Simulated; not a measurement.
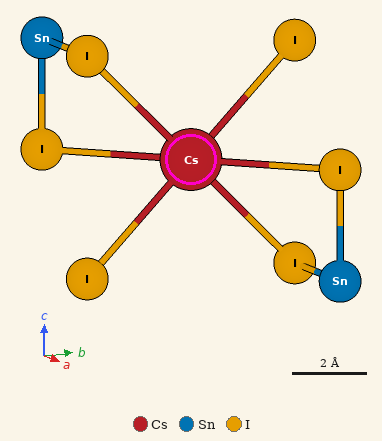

Perfect CsSnI$_{3}$. The picture is a ball-and-stick view of the atoms within 5.4 Å of one point, in a slice 4.2 Å thick across the line of sight, seen slightly off an axis.

Theory: DFT, PBEsol, PAW, plane waves. Settings: plane-wave cutoff 420 eV; k-point mesh 1 × 1 × 1; mesh shifted by (0.25, 0.25, 0.25); collinear spin. Fermi-Dirac smearing of 0.01 eV. A uniform background neutralises the charged cell. The axes drawn are those of the host's conventional cell.

A caesium atom is replaced by molybdenum at the ringed place, in charge state +2. The supercell has 40 sites, and the atoms are relaxed at the host's cell.

### How do the neighbours respond?

The Mo atom ends with 5 I at 2.64 to 2.75 Å. Of the host's atoms, an iodine atom moves furthest from its site, by 1.16 Å. The Mo atom itself moves about 2.41 Å from where it was put, the exact value depending on how a shift of the host is counted. The cell's net moment is 1.00 μB.

The relaxed defect, seen from the same direction:

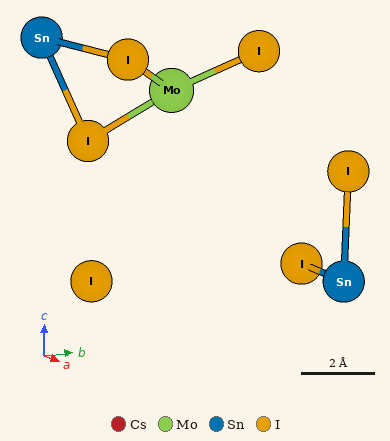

Limits of the set-up: the cell is charged, on a uniform background, and energies carry no finite-size correction.

Timing: the PBEsol relaxation behind this (40 atoms in its input) took 1.7 min of wall time on one NVIDIA GB200 GPU, with 8 threads of Arm Neoverse V2. The command was `dft run in.yaml --threads 8 --pin off --max-ram 118750MiB --runs-dir r --events-out ev --progress --plain --backend cuda --devices 0, --max-vram 170GiB`. The machine was shared with other jobs. The program was a development build.
